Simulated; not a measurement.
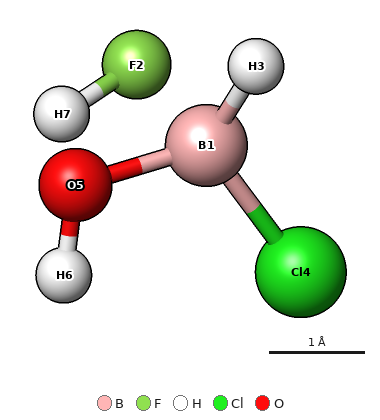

**Figure 1.** The structure as given in the input (ball-and-stick view, seen at a tilt; atoms are numbered from 1 in the order of the input).

Molecular dynamics of BH3ClOF (part 1 of 4)

- system: BH3ClOF
- method: RKS PBE-D4/def2-SVP

It belongs to a series of runs on one base structure; here: dynamics from the highest image of the converged band. Figures and captions count atoms from 1; the log counts them from 0 in places.

The input:
```yaml
crystal:
  periodic: [false, false, false]
  atoms:
    - { symbol: B, position_ang: [-0.011242, -0.295878, -0.081834] }
    - { symbol: F, position_ang: [-0.126075, 0.06144, 1.569037] }
    - { symbol: H, position_ang: [1.04345, 0.162999, -0.448719] }
    - { symbol: Cl, position_ang: [-1.525508, 0.204902, -0.906281] }
    - { symbol: O, position_ang: [0.008186, -1.731887, 0.323638] }
    - { symbol: H, position_ang: [-0.844014, -2.148293, 0.079423] }
    - { symbol: H, position_ang: [-0.105197, -1.039983, 1.447638] }
basis:
  gaussian: { orbitals: def2-SVP }
hamiltonian:
  xc: pbe
  dispersion: d4
md:
  timestep: 0.5
  n_steps: 200
  ensemble: nve
  temperature: 100.0
  initial_velocities: maxwell_boltzmann
  seed: 6861
```

Launch command:
```bash
dft run input.yaml --threads 1 --pin off --max-ram 2048MiB --backend cpu --events-out ev --progress --plain --runs-dir out
```

Output:
```
Engine: dft, x86_64-unknown-linux-gnu
Functional definition: PBE
  parameter kappa = 0.804
  parameter beta = 0.06672455060314922
  exchange = pbe_x(kappa = kappa, mu = beta*pi^2/3)
  correlation = pbe_c(beta = beta)
814 factors; their error is unknown
mean field evaluation 1: about -17990.4506 eV, gradient 4.8e1 eV
mean field evaluation 2: about -17980.3248 eV, gradient 8.8e1 eV
mean field evaluation 4: about -17994.4789 eV, gradient 5.6e0 eV
mean field evaluation 8: about -17994.5285 eV, gradient 2.7e-1 eV
mean field evaluation 16: about -17994.4929 eV, gradient 1.2e-4 eV
mean field -17994.49287546 eV, -661.2854160680 hartree, gradient 3.3e-5 eV, S^2 0.000000; 0 other end points of the search recorded, 0 dependent functions left out
the calculation of the forces begins
reference -17994.49290171 eV, -661.2854170325 hartree; 21, 21 occupied and 54, 54 virtual orbitals, 814 factors
md step     0: t =     0.00 fs  T =   100.0 K  F+E_penalty+E_count = -17994.60067861 eV  E_kin = 0.064630 eV  conserved = -17994.53604861 eV  (26 SCF iters)
these checks for a lower state are left out or cut short: starts, cluster_reference, orbital_swaps, neighbouring_geometries, increment
814 factors; their error is unknown
mean field -17994.49046233 eV, -661.2853273871 hartree, gradient 8.8e-6 eV, S^2 0.000000; 0 other end points of the search recorded, 0 dependent functions left out
the calculation of the forces begins
reference -17994.49048849 eV, -661.2853283484 hartree; 21, 21 occupied and 54, 54 virtual orbitals, 814 factors
md step     1: t =     0.50 fs  T =    96.4 K  F+E_penalty+E_count = -17994.59828777 eV  E_kin = 0.062274 eV  conserved = -17994.53601395 eV  (28 SCF iters)
[... from here on the SCF iterations and repeated set-up lines of each step are left out, up to the last step ...]
md step     2: t =     1.00 fs  T =    86.2 K  F+E_penalty+E_count = -17994.59161435 eV  E_kin = 0.055724 eV  conserved = -17994.53589026 eV  (28 SCF iters)
md step     3: t =     1.50 fs  T =    72.6 K  F+E_penalty+E_count = -17994.58262500 eV  E_kin = 0.046902 eV  conserved = -17994.53572295 eV  (28 SCF iters)
md step     4: t =     2.00 fs  T =    59.3 K  F+E_penalty+E_count = -17994.57393935 eV  E_kin = 0.038358 eV  conserved = -17994.53558170 eV  (28 SCF iters)
md step     5: t =     2.50 fs  T =    49.9 K  F+E_penalty+E_count = -17994.56776115 eV  E_kin = 0.032238 eV  conserved = -17994.53552313 eV  (28 SCF iters)
md step     6: t =     3.00 fs  T =    45.6 K  F+E_penalty+E_count = -17994.56501830 eV  E_kin = 0.029460 eV  conserved = -17994.53555806 eV  (29 SCF iters)
md step     7: t =     3.50 fs  T =    45.7 K  F+E_penalty+E_count = -17994.56519329 eV  E_kin = 0.029544 eV  conserved = -17994.53564970 eV  (29 SCF iters)
md step     8: t =     4.00 fs  T =    48.2 K  F+E_penalty+E_count = -17994.56687256 eV  E_kin = 0.031130 eV  conserved = -17994.53574237 eV  (28 SCF iters)
md step     9: t =     4.50 fs  T =    50.8 K  F+E_penalty+E_count = -17994.56859530 eV  E_kin = 0.032800 eV  conserved = -17994.53579496 eV  (28 SCF iters)
md step    10: t =     5.00 fs  T =    52.1 K  F+E_penalty+E_count = -17994.56949836 eV  E_kin = 0.033702 eV  conserved = -17994.53579656 eV  (28 SCF iters)
md step    11: t =     5.50 fs  T =    52.2 K  F+E_penalty+E_count = -17994.56950558 eV  E_kin = 0.033744 eV  conserved = -17994.53576189 eV  (28 SCF iters)
md step    12: t =     6.00 fs  T =    51.7 K  F+E_penalty+E_count = -17994.56911506 eV  E_kin = 0.033398 eV  conserved = -17994.53571734 eV  (28 SCF iters)
md step    13: t =     6.50 fs  T =    51.5 K  F+E_penalty+E_count = -17994.56899143 eV  E_kin = 0.033303 eV  conserved = -17994.53568805 eV  (28 SCF iters)
md step    14: t =     7.00 fs  T =    52.4 K  F+E_penalty+E_count = -17994.56956811 eV  E_kin = 0.033878 eV  conserved = -17994.53568975 eV  (28 SCF iters)
md step    15: t =     7.50 fs  T =    54.3 K  F+E_penalty+E_count = -17994.57079734 eV  E_kin = 0.035073 eV  conserved = -17994.53572462 eV  (29 SCF iters)
md step    16: t =     8.00 fs  T =    56.2 K  F+E_penalty+E_count = -17994.57211889 eV  E_kin = 0.036339 eV  conserved = -17994.53578014 eV  (29 SCF iters)
md step    17: t =     8.50 fs  T =    57.0 K  F+E_penalty+E_count = -17994.57266487 eV  E_kin = 0.036834 eV  conserved = -17994.53583127 eV  (28 SCF iters)
md step    18: t =     9.00 fs  T =    55.4 K  F+E_penalty+E_count = -17994.57165644 eV  E_kin = 0.035808 eV  conserved = -17994.53584847 eV  (26 SCF iters)
md step    19: t =     9.50 fs  T =    51.1 K  F+E_penalty+E_count = -17994.56885975 eV  E_kin = 0.033048 eV  conserved = -17994.53581199 eV  (28 SCF iters)
md step    20: t =    10.00 fs  T =    45.1 K  F+E_penalty+E_count = -17994.56487800 eV  E_kin = 0.029151 eV  conserved = -17994.53572705 eV  (28 SCF iters)
md step    21: t =    10.50 fs  T =    39.3 K  F+E_penalty+E_count = -17994.56104829 eV  E_kin = 0.025418 eV  conserved = -17994.53563016 eV  (28 SCF iters)
md step    22: t =    11.00 fs  T =    36.0 K  F+E_penalty+E_count = -17994.55887008 eV  E_kin = 0.023296 eV  conserved = -17994.53557371 eV  (28 SCF iters)
md step    23: t =    11.50 fs  T =    36.5 K  F+E_penalty+E_count = -17994.55920845 eV  E_kin = 0.023615 eV  conserved = -17994.53559364 eV  (29 SCF iters)
md step    24: t =    12.00 fs  T =    40.3 K  F+E_penalty+E_count = -17994.56175743 eV  E_kin = 0.026075 eV  conserved = -17994.53568271 eV  (29 SCF iters)
md step    25: t =    12.50 fs  T =    45.4 K  F+E_penalty+E_count = -17994.56515347 eV  E_kin = 0.029360 eV  conserved = -17994.53579307 eV  (29 SCF iters)
md step    26: t =    13.00 fs  T =    49.3 K  F+E_penalty+E_count = -17994.56769954 eV  E_kin = 0.031833 eV  conserved = -17994.53586668 eV  (28 SCF iters)
md step    27: t =    13.50 fs  T =    50.1 K  F+E_penalty+E_count = -17994.56825085 eV  E_kin = 0.032382 eV  conserved = -17994.53586884 eV  (28 SCF iters)
md step    28: t =    14.00 fs  T =    47.9 K  F+E_penalty+E_count = -17994.56675757 eV  E_kin = 0.030955 eV  conserved = -17994.53580254 eV  (28 SCF iters)
md step    29: t =    14.50 fs  T =    44.1 K  F+E_penalty+E_count = -17994.56423451 eV  E_kin = 0.028534 eV  conserved = -17994.53570095 eV  (28 SCF iters)
md step    30: t =    15.00 fs  T =    41.2 K  F+E_penalty+E_count = -17994.56225723 eV  E_kin = 0.026648 eV  conserved = -17994.53560908 eV  (28 SCF iters)
md step    31: t =    15.50 fs  T =    41.3 K  F+E_penalty+E_count = -17994.56226149 eV  E_kin = 0.026696 eV  conserved = -17994.53556572 eV  (28 SCF iters)
md step    32: t =    16.00 fs  T =    45.4 K  F+E_penalty+E_count = -17994.56493011 eV  E_kin = 0.029339 eV  conserved = -17994.53559157 eV  (28 SCF iters)
md step    33: t =    16.50 fs  T =    52.9 K  F+E_penalty+E_count = -17994.56986631 eV  E_kin = 0.034183 eV  conserved = -17994.53568308 eV  (28 SCF iters)
md step    34: t =    17.00 fs  T =    61.6 K  F+E_penalty+E_count = -17994.57564889 eV  E_kin = 0.039836 eV  conserved = -17994.53581309 eV  (28 SCF iters)
md step    35: t =    17.50 fs  T =    68.6 K  F+E_penalty+E_count = -17994.58026034 eV  E_kin = 0.044322 eV  conserved = -17994.53593790 eV  (28 SCF iters)
md step    36: t =    18.00 fs  T =    70.8 K  F+E_penalty+E_count = -17994.58177788 eV  E_kin = 0.045769 eV  conserved = -17994.53600936 eV  (28 SCF iters)
md step    37: t =    18.50 fs  T =    66.7 K  F+E_penalty+E_count = -17994.57912358 eV  E_kin = 0.043131 eV  conserved = -17994.53599301 eV  (26 SCF iters)
md step    38: t =    19.00 fs  T =    56.8 K  F+E_penalty+E_count = -17994.57259006 eV  E_kin = 0.036704 eV  conserved = -17994.53588609 eV  (28 SCF iters)
md step    39: t =    19.50 fs  T =    43.5 K  F+E_penalty+E_count = -17994.56386491 eV  E_kin = 0.028139 eV  conserved = -17994.53572618 eV  (28 SCF iters)
md step    40: t =    20.00 fs  T =    30.7 K  F+E_penalty+E_count = -17994.55544000 eV  E_kin = 0.019862 eV  conserved = -17994.53557815 eV  (28 SCF iters)
md step    41: t =    20.50 fs  T =    21.8 K  F+E_penalty+E_count = -17994.54961557 eV  E_kin = 0.014115 eV  conserved = -17994.53550103 eV  (28 SCF iters)
md step    42: t =    21.00 fs  T =    18.7 K  F+E_penalty+E_count = -17994.54760062 eV  E_kin = 0.012086 eV  conserved = -17994.53551501 eV  (28 SCF iters)
md step    43: t =    21.50 fs  T =    21.1 K  F+E_penalty+E_count = -17994.54919884 eV  E_kin = 0.013605 eV  conserved = -17994.53559408 eV  (28 SCF iters)
md step    44: t =    22.00 fs  T =    27.1 K  F+E_penalty+E_count = -17994.55319165 eV  E_kin = 0.017503 eV  conserved = -17994.53568875 eV  (28 SCF iters)
md step    45: t =    22.50 fs  T =    34.5 K  F+E_penalty+E_count = -17994.55808720 eV  E_kin = 0.022329 eV  conserved = -17994.53575815 eV  (28 SCF iters)
md step    46: t =    23.00 fs  T =    41.7 K  F+E_penalty+E_count = -17994.56275781 eV  E_kin = 0.026970 eV  conserved = -17994.53578775 eV  (28 SCF iters)
md step    47: t =    23.50 fs  T =    47.8 K  F+E_penalty+E_count = -17994.56668606 eV  E_kin = 0.030899 eV  conserved = -17994.53578683 eV  (28 SCF iters)
md step    48: t =    24.00 fs  T =    52.7 K  F+E_penalty+E_count = -17994.56984004 eV  E_kin = 0.034065 eV  conserved = -17994.53577548 eV  (28 SCF iters)
md step    49: t =    24.50 fs  T =    56.6 K  F+E_penalty+E_count = -17994.57236862 eV  E_kin = 0.036597 eV  conserved = -17994.53577167 eV  (28 SCF iters)
md step    50: t =    25.00 fs  T =    59.6 K  F+E_penalty+E_count = -17994.57431538 eV  E_kin = 0.038531 eV  conserved = -17994.53578486 eV  (28 SCF iters)
md step    51: t =    25.50 fs  T =    61.4 K  F+E_penalty+E_count = -17994.57546707 eV  E_kin = 0.039654 eV  conserved = -17994.53581328 eV  (28 SCF iters)
md step    52: t =    26.00 fs  T =    61.2 K  F+E_penalty+E_count = -17994.57537762 eV  E_kin = 0.039532 eV  conserved = -17994.53584557 eV  (28 SCF iters)
md step    53: t =    26.50 fs  T =    58.3 K  F+E_penalty+E_count = -17994.57355134 eV  E_kin = 0.037688 eV  conserved = -17994.53586302 eV  (28 SCF iters)
md step    54: t =    27.00 fs  T =    52.4 K  F+E_penalty+E_count = -17994.56973837 eV  E_kin = 0.033892 eV  conserved = -17994.53584595 eV  (28 SCF iters)
md step    55: t =    27.50 fs  T =    44.0 K  F+E_penalty+E_count = -17994.56424575 eV  E_kin = 0.028464 eV  conserved = -17994.53578170 eV  (28 SCF iters)
md step    56: t =    28.00 fs  T =    34.7 K  F+E_penalty+E_count = -17994.55812026 eV  E_kin = 0.022443 eV  conserved = -17994.53567678 eV  (26 SCF iters)
md step    57: t =    28.50 fs  T =    27.0 K  F+E_penalty+E_count = -17994.55302801 eV  E_kin = 0.017465 eV  conserved = -17994.53556320 eV  (28 SCF iters)
md step    58: t =    29.00 fs  T =    23.6 K  F+E_penalty+E_count = -17994.55074360 eV  E_kin = 0.015253 eV  conserved = -17994.53549046 eV  (28 SCF iters)
md step    59: t =    29.50 fs  T =    26.1 K  F+E_penalty+E_count = -17994.55238637 eV  E_kin = 0.016886 eV  conserved = -17994.53550016 eV  (29 SCF iters)
md step    60: t =    30.00 fs  T =    34.3 K  F+E_penalty+E_count = -17994.55779232 eV  E_kin = 0.022195 eV  conserved = -17994.53559763 eV  (29 SCF iters)
md step    61: t =    30.50 fs  T =    45.9 K  F+E_penalty+E_count = -17994.56544047 eV  E_kin = 0.029696 eV  conserved = -17994.53574407 eV  (28 SCF iters)
md step    62: t =    31.00 fs  T =    57.5 K  F+E_penalty+E_count = -17994.57304515 eV  E_kin = 0.037167 eV  conserved = -17994.53587797 eV  (28 SCF iters)
md step    63: t =    31.50 fs  T =    65.8 K  F+E_penalty+E_count = -17994.57849636 eV  E_kin = 0.042547 eV  conserved = -17994.53594969 eV  (28 SCF iters)
md step    64: t =    32.00 fs  T =    69.2 K  F+E_penalty+E_count = -17994.58063688 eV  E_kin = 0.044694 eV  conserved = -17994.53594268 eV  (28 SCF iters)
md step    65: t =    32.50 fs  T =    67.6 K  F+E_penalty+E_count = -17994.57953819 eV  E_kin = 0.043664 eV  conserved = -17994.53587373 eV  (28 SCF iters)
md step    66: t =    33.00 fs  T =    62.6 K  F+E_penalty+E_count = -17994.57626017 eV  E_kin = 0.040482 eV  conserved = -17994.53577786 eV  (28 SCF iters)
md step    67: t =    33.50 fs  T =    56.7 K  F+E_penalty+E_count = -17994.57231063 eV  E_kin = 0.036619 eV  conserved = -17994.53569172 eV  (28 SCF iters)
md step    68: t =    34.00 fs  T =    51.7 K  F+E_penalty+E_count = -17994.56906362 eV  E_kin = 0.033421 eV  conserved = -17994.53564255 eV  (28 SCF iters)
md step    69: t =    34.50 fs  T =    49.0 K  F+E_penalty+E_count = -17994.56732313 eV  E_kin = 0.031681 eV  conserved = -17994.53564197 eV  (28 SCF iters)
md step    70: t =    35.00 fs  T =    48.7 K  F+E_penalty+E_count = -17994.56713155 eV  E_kin = 0.031447 eV  conserved = -17994.53568459 eV  (28 SCF iters)
md step    71: t =    35.50 fs  T =    49.7 K  F+E_penalty+E_count = -17994.56785328 eV  E_kin = 0.032104 eV  conserved = -17994.53574950 eV  (28 SCF iters)
md step    72: t =    36.00 fs  T =    50.6 K  F+E_penalty+E_count = -17994.56851104 eV  E_kin = 0.032706 eV  conserved = -17994.53580492 eV  (28 SCF iters)
md step    73: t =    36.50 fs  T =    50.2 K  F+E_penalty+E_count = -17994.56828712 eV  E_kin = 0.032468 eV  conserved = -17994.53581938 eV  (28 SCF iters)
md step    74: t =    37.00 fs  T =    48.3 K  F+E_penalty+E_count = -17994.56700679 eV  E_kin = 0.031229 eV  conserved = -17994.53577817 eV  (28 SCF iters)
md step    75: t =    37.50 fs  T =    45.9 K  F+E_penalty+E_count = -17994.56534895 eV  E_kin = 0.029651 eV  conserved = -17994.53569751 eV  (26 SCF iters)
md step    76: t =    38.00 fs  T =    44.8 K  F+E_penalty+E_count = -17994.56458007 eV  E_kin = 0.028957 eV  conserved = -17994.53562277 eV  (28 SCF iters)
md step    77: t =    38.50 fs  T =    46.8 K  F+E_penalty+E_count = -17994.56585614 eV  E_kin = 0.030253 eV  conserved = -17994.53560358 eV  (28 SCF iters)
md step    78: t =    39.00 fs  T =    52.3 K  F+E_penalty+E_count = -17994.56947338 eV  E_kin = 0.033814 eV  conserved = -17994.53565938 eV  (28 SCF iters)
md step    79: t =    39.50 fs  T =    60.1 K  F+E_penalty+E_count = -17994.57457647 eV  E_kin = 0.038812 eV  conserved = -17994.53576397 eV  (28 SCF iters)
md step    80: t =    40.00 fs  T =    67.6 K  F+E_penalty+E_count = -17994.57955049 eV  E_kin = 0.043687 eV  conserved = -17994.53586360 eV  (28 SCF iters)
md step    81: t =    40.50 fs  T =    72.6 K  F+E_penalty+E_count = -17994.58283242 eV  E_kin = 0.046920 eV  conserved = -17994.53591263 eV  (28 SCF iters)
md step    82: t =    41.00 fs  T =    73.8 K  F+E_penalty+E_count = -17994.58361723 eV  E_kin = 0.047720 eV  conserved = -17994.53589722 eV  (28 SCF iters)
md step    83: t =    41.50 fs  T =    71.6 K  F+E_penalty+E_count = -17994.58209325 eV  E_kin = 0.046259 eV  conserved = -17994.53583448 eV  (28 SCF iters)
md step    84: t =    42.00 fs  T =    67.2 K  F+E_penalty+E_count = -17994.57919960 eV  E_kin = 0.043443 eV  conserved = -17994.53575618 eV  (28 SCF iters)
md step    85: t =    42.50 fs  T =    62.6 K  F+E_penalty+E_count = -17994.57614033 eV  E_kin = 0.040448 eV  conserved = -17994.53569206 eV  (28 SCF iters)
md step    86: t =    43.00 fs  T =    59.2 K  F+E_penalty+E_count = -17994.57391257 eV  E_kin = 0.038252 eV  conserved = -17994.53566064 eV  (28 SCF iters)
md step    87: t =    43.50 fs  T =    57.8 K  F+E_penalty+E_count = -17994.57300338 eV  E_kin = 0.037336 eV  conserved = -17994.53566692 eV  (28 SCF iters)
md step    88: t =    44.00 fs  T =    58.2 K  F+E_penalty+E_count = -17994.57330582 eV  E_kin = 0.037603 eV  conserved = -17994.53570286 eV  (28 SCF iters)
md step    89: t =    44.50 fs  T =    59.6 K  F+E_penalty+E_count = -17994.57425031 eV  E_kin = 0.038501 eV  conserved = -17994.53574926 eV  (29 SCF iters)
md step    90: t =    45.00 fs  T =    60.9 K  F+E_penalty+E_count = -17994.57511753 eV  E_kin = 0.039338 eV  conserved = -17994.53577992 eV  (28 SCF iters)
md step    91: t =    45.50 fs  T =    61.4 K  F+E_penalty+E_count = -17994.57545352 eV  E_kin = 0.039682 eV  conserved = -17994.53577165 eV  (28 SCF iters)
md step    92: t =    46.00 fs  T =    61.4 K  F+E_penalty+E_count = -17994.57542535 eV  E_kin = 0.039707 eV  conserved = -17994.53571871 eV  (28 SCF iters)
md step    93: t =    46.50 fs  T =    62.3 K  F+E_penalty+E_count = -17994.57589278 eV  E_kin = 0.040248 eV  conserved = -17994.53564475 eV  (28 SCF iters)
md step    94: t =    47.00 fs  T =    65.7 K  F+E_penalty+E_count = -17994.57802899 eV  E_kin = 0.042431 eV  conserved = -17994.53559841 eV  (26 SCF iters)
md step    95: t =    47.50 fs  T =    72.6 K  F+E_penalty+E_count = -17994.58257597 eV  E_kin = 0.046950 eV  conserved = -17994.53562624 eV  (28 SCF iters)
md step    96: t =    48.00 fs  T =    82.6 K  F+E_penalty+E_count = -17994.58915065 eV  E_kin = 0.053413 eV  conserved = -17994.53573726 eV  (28 SCF iters)
md step    97: t =    48.50 fs  T =    93.2 K  F+E_penalty+E_count = -17994.59612448 eV  E_kin = 0.060237 eV  conserved = -17994.53588709 eV  (28 SCF iters)
md step    98: t =    49.00 fs  T =   101.0 K  F+E_penalty+E_count = -17994.60129237 eV  E_kin = 0.065291 eV  conserved = -17994.53600124 eV  (28 SCF iters)
md step    99: t =    49.50 fs  T =   103.6 K  F+E_penalty+E_count = -17994.60299890 eV  E_kin = 0.066981 eV  conserved = -17994.53601774 eV  (28 SCF iters)
md step   100: t =    50.00 fs  T =   100.8 K  F+E_penalty+E_count = -17994.60107271 eV  E_kin = 0.065150 eV  conserved = -17994.53592291 eV  (28 SCF iters)
md step   101: t =    50.50 fs  T =    94.8 K  F+E_penalty+E_count = -17994.59703396 eV  E_kin = 0.061276 eV  conserved = -17994.53575761 eV  (28 SCF iters)
md step   102: t =    51.00 fs  T =    89.5 K  F+E_penalty+E_count = -17994.59346981 eV  E_kin = 0.057874 eV  conserved = -17994.53559566 eV  (27 SCF iters)
md step   103: t =    51.50 fs  T =    88.8 K  F+E_penalty+E_count = -17994.59290775 eV  E_kin = 0.057401 eV  conserved = -17994.53550647 eV  (27 SCF iters)
md step   104: t =    52.00 fs  T =    94.7 K  F+E_penalty+E_count = -17994.59674717 eV  E_kin = 0.061223 eV  conserved = -17994.53552378 eV  (27 SCF iters)
md step   105: t =    52.50 fs  T =   106.9 K  F+E_penalty+E_count = -17994.60472894 eV  E_kin = 0.069094 eV  conserved = -17994.53563543 eV  (27 SCF iters)
md step   106: t =    53.00 fs  T =   122.7 K  F+E_penalty+E_count = -17994.61510716 eV  E_kin = 0.079311 eV  conserved = -17994.53579592 eV  (27 SCF iters)
md step   107: t =    53.50 fs  T =   138.3 K  F+E_penalty+E_count = -17994.62534872 eV  E_kin = 0.089401 eV  conserved = -17994.53594820 eV  (27 SCF iters)
md step   108: t =    54.00 fs  T =   150.1 K  F+E_penalty+E_count = -17994.63303232 eV  E_kin = 0.096990 eV  conserved = -17994.53604214 eV  (27 SCF iters)
md step   109: t =    54.50 fs  T =   155.7 K  F+E_penalty+E_count = -17994.63665421 eV  E_kin = 0.100608 eV  conserved = -17994.53604613 eV  (27 SCF iters)
md step   110: t =    55.00 fs  T =   155.0 K  F+E_penalty+E_count = -17994.63613169 eV  E_kin = 0.100174 eV  conserved = -17994.53595751 eV  (27 SCF iters)
```

Run time: the PBE-D4/def2-SVP dynamics run behind this (7 atoms in its input) took 3.1 min of wall time on one thread of Intel Xeon 6975P-C (Granite Rapids), with a peak memory of 0.17 GiB. The host was shared, so the time is rough. The program was a development build.
